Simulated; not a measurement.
# Cs: single-point calculation

Cs (P6/mmm, 3 atoms in the cell), computed with DFT, PBE, plane waves, PAW, no spin polarisation.

Figures and captions count atoms from 1; the log counts them from 0 in places.

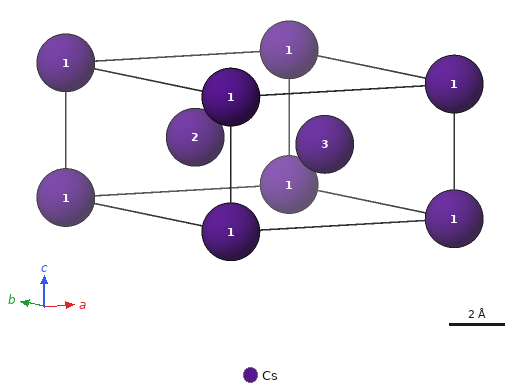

*The structure as given in the input (spheres-only view of the cell of the calculation, seen at an oblique angle; atoms are numbered from 1 in the order of the input).*

### Input file
```yaml
crystal:
  lattice:
    - [8.5273560836, 0.0, 0.0]
    - [-4.2636780418, 7.3849069956, 0.0]
    - [0.0, 0.0, 5.0715815515]
  atoms:
    - { symbol: Cs, position: [0.0, 0.0, 0.0] }
    - { symbol: Cs, position: [0.3333333333, 0.6666666667, 0.5] }
    - { symbol: Cs, position: [0.6666666667, 0.3333333333, 0.5] }
kpoints:
  mp_grid: { grid: [4, 4, 6] }
scf:
  occupations: { method: methfessel_paxton, width: 0.2 }
hamiltonian:
  xc: pbe
  pseudopotentials: { kind: paw }
output:
  forces: true
  stress: true
  eigenvalues: true
  populations: true
```

Run as:
```bash
dft run input.yaml --threads 1 --pin off --max-ram 3072MiB --backend cpu --events-out ev --progress --plain --runs-dir out
```

### Log
```
Engine: dft, aarch64-unknown-linux-gnu
Pseudopotentials: kind: paw
Pseudopotential: Cs, paw, valence charge 9, recommended cutoff 420 eV (normal), Cs.paw
Functional definition: PBE
  parameter kappa = 0.804
  parameter beta = 0.06672455060314922
  exchange = pbe_x(kappa = kappa, mu = beta*pi^2/3)
  correlation = pbe_c(beta = beta)
Crystal: 3 atoms, lattice volume = 319.376 Å³
Basis set: ecut = 420 eV, 6263 PW (Γ), exchange–correlation on 120×120×72 points (8 copies of the dense FFT grid, shifted against one another)
Bands: 18, of which v1, the nominal top of the filled ones, is band 14 counted from 1 (13 counted from 0)
Symmetry: 24 space group operations
Space group: P6/mmm (ITA 191), of the structure as read, at distance tolerance 6.8e-5 Å
k-points: 16 of 96
Non-local potential: Cs, projectors of the file, l = 0: 3, l = 1: 2, l = 2: 2, l = 3: 2
PAW form: soft (Blöchl's): semilocal exchange-correlation on the pseudo side does not see the compensation charge
PAW one-centre angular grid: Cs, 194 points (default); XC on 64 Gauss nodes
Initial density: superposition of atomic densities (neutral atoms: chi_scale 0, normalization atom), corrected by the library's trained network
Initial wavefunctions: pseudopotential atomic-orbital guess
Functional: x = pbe(κ = 0.804, μ = 0.2195149727645171), c = pbe(β = 0.06672455060314922)
SCF iter   1: F=—  HF=-17012.244852 eV  |F-HF|=—  |Δ(HF+E_count)|=         —  Δρ=3.86e-4  dr2=7.11e-4  ethr=1.77e-3  ⟨swp⟩=6.4  Hψ=1544  notcnv=0
preconditioner: auto → Kerker (q_TF=auto, 1.807 Å⁻¹)  [metal: Δε(μ)=0.072 eV  Ē_g=1.439 eV  σ=0.200 eV  W_gap=0.29  n_scr=32 (ndim 8)  ℏωp=3.6 eV  f_vac=0.000  D(μ)=3.25/eV (n_scr^D=8)]
SCF iter   2: F=—  HF=-17012.244909 eV  |F-HF|=—  |Δ(HF+E_count)|=   5.72e-5  S|Δr|=    0.00e0  Δρ=2.25e-4  dr2=3.75e-4  ethr=2.63e-6  ⟨swp⟩=2.6  Hψ=657  notcnv=0
SCF iter   3: F=—  HF=-17012.245075 eV  |F-HF|=—  |Δ(HF+E_count)|=   1.65e-4  S|Δr|=    0.00e0  Δρ=8.37e-5  dr2=7.12e-5  ethr=1.39e-6  ⟨swp⟩=2.7  Hψ=452  notcnv=0
SCF iter   4: F=—  HF=-17012.245049 eV  |F-HF|=—  |Δ(HF+E_count)|=   2.54e-5  S|Δr|=    0.00e0  Δρ=2.80e-5  dr2=6.94e-6  ethr=2.64e-7  ⟨swp⟩=2.4  Hψ=470  notcnv=0
SCF iter   5: F=—  HF=-17012.245053 eV  |F-HF|=—  |Δ(HF+E_count)|=   3.92e-6  S|Δr|=    0.00e0  Δρ=8.85e-6  dr2=3.83e-7  ethr=2.57e-8  ⟨swp⟩=2.3  Hψ=506  notcnv=0
SCF iter   6: F=-17012.245053 eV  HF=-17012.245053 eV  |F-HF|=8.62e-9  |Δ(HF+E_count)|=   2.46e-7  S|Δr|=    0.00e0  Δρ=2.40e-6  dr2=3.87e-8  ethr=3.70e-10  ⟨swp⟩=8.0  Hψ=1437  notcnv=0
SCF 1 converged in 6 iterations: F = -17012.245053 eV  dr2 = 3.87e-8
  greatest PAW one-centre occupation: 0.930 electrons in one spin orbital (limit 2), on the Cs atom at site 2 (counted from 0), in its partial waves of l = 0
```

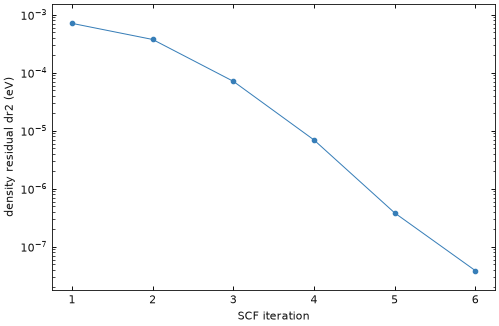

*Convergence of the self-consistent field: density residual dr2 against the SCF iteration.*

The residual falls at every step.

```
SCF converged after 6 iterations
Stability not checked: this state was not tested for a lower state beside it, because cold or Methfessel-Paxton smearing, or corrected tetrahedra, fill the levels in a way that the test cannot read (fill_not_monotonic; see scf.lower_state_search)
Free energy (F): -17012.245053 eV
Harris-Foulkes:  -17012.245053 eV  (|F-HF|=8.62e-9)
Internal energy: -17012.255182 eV  (E = F + TS)
E sigma→0 (E₀):  -17012.247586 eV
Entropy (-TS):   0.010129 eV (3.376 meV/atom)
Fermi energy:    2.596465 eV
--- Per-component energies (eV) ---
  E_band       = -266.581251
  E_kinetic    = 422.755771
  E_local      = -1140.325357  (includes V_loc(G=0)·N_el)
  E_nonlocal   = 90.787797
  E_hartree    = 398.407340
  E_xc         = -518.972961
  E_vxc        = -374.087753  (∫ρ·V_xc dr)
  E_paw        = -15200.331730  (= ΣΔE_a)
  E_vpaw       = -62.522826  (= ΣTr[D̂ρ^β])
  E_aug_tail   = -0.000004  (compensation charges beyond the density's cutoff)
  E_ewald      = -1064.576040
  E_smearing   = 0.010129  (= −TS)
  E_closure    = -0.000000  (closes the sum)
  Σ components = -17012.245053   (vs F -17012.245053, Δ=0.00e0)
--- Forces (eV/Å), atoms counted from 1 ---
  atom   1  Cs     0.00000000     0.00000000     0.00000000
  atom   2  Cs    -0.00000000     0.00000000     0.00000000
  atom   3  Cs    -0.00000000    -0.00000000     0.00000000
  max |Σ_I F_I| component: 1.73e-18 eV/Å
--- Stress (GPa, compression-positive) ---
        0.240810      -0.000000       0.000000
       -0.000000       0.240810       0.000000
        0.000000       0.000000       0.226839
  P = ⅓ Tr σ = 0.2362 GPa (2.362 kbar)
--- Band table (eV; the first three rows and the last of 16) ---
  k-point 0: bands = ["-21.2808", "-21.2682", "-21.1847", "-8.1613", "-8.1613", "-8.0654", "-8.0654", "-8.0327", "-8.0032", "-7.9697", "-7.9697", "-7.9295", "0.8178", "3.2384", "3.4629", "3.4629", "3.4761", "3.4761"]
  k-point 1: bands = ["-21.2794", "-21.2668", "-21.1833", "-8.1567", "-8.1567", "-8.0700", "-8.0563", "-8.0563", "-8.0383", "-7.9715", "-7.9715", "-7.9678", "1.0443", "3.4332", "3.4332", "3.4624", "3.4624", "3.4723"]
  k-point 2: bands = ["-21.2765", "-21.2641", "-21.1805", "-8.1476", "-8.1476", "-8.1428", "-8.1070", "-8.0423", "-8.0349", "-8.0349", "-7.9781", "-7.9781", "1.6581", "3.3222", "3.3222", "3.4060", "3.4642", "3.4642"]
  k-point 15: bands = ["-21.2709", "-21.2668", "-21.1792", "-8.1718", "-8.1699", "-8.1554", "-8.1057", "-8.0793", "-8.0441", "-8.0066", "-7.9832", "-7.9792", "2.7167", "2.8016", "3.2628", "3.2939", "3.4006", "3.5325"]
--- Löwdin populations: 3 sites ---
  site symbol       q [e]
     0     Cs      8.9886
     1     Cs      8.9627
     2     Cs      8.9627
  spilling = 0.003188 (of n_electrons = 27.000000)
```

### File populations.tsv
```
# site	symbol	l	j	q
# orbitals = lowdin
# n_electrons = 27.000000
# spilling = 0.003188
0	Cs	0_5S	-	1.996568
0	Cs	0_6S	-	0.997863
0	Cs	1_5P	-	5.994173
1	Cs	0_5S	-	1.991319
1	Cs	0_6S	-	0.983708
1	Cs	1_5P	-	5.987630
2	Cs	0_5S	-	1.991319
2	Cs	0_6S	-	0.983708
2	Cs	1_5P	-	5.987630
```

### Key numbers

```csv
quantity,value
outcome,converged
space group (tolerance 0.01 Å),P6/mmm (191)
electrons treated,27
free energy,−17012.2451 eV
Fermi energy,2.596 eV
pressure,0.24 GPa
largest force (length of the vector),under 0.001 eV/Å
hardware,"1 thread of Arm Neoverse V1, 24 GiB of memory available, shared host"
wall time,6.3 s
peak memory,0.46 GiB
```

### Remarks

Settings chosen away from the usual ones: scf.occupations.method = "methfessel_paxton", scf.occupations.width = 0.2. These settings are looser than, or depart from, a standard set-up, so the numbers are not reference values for this system.
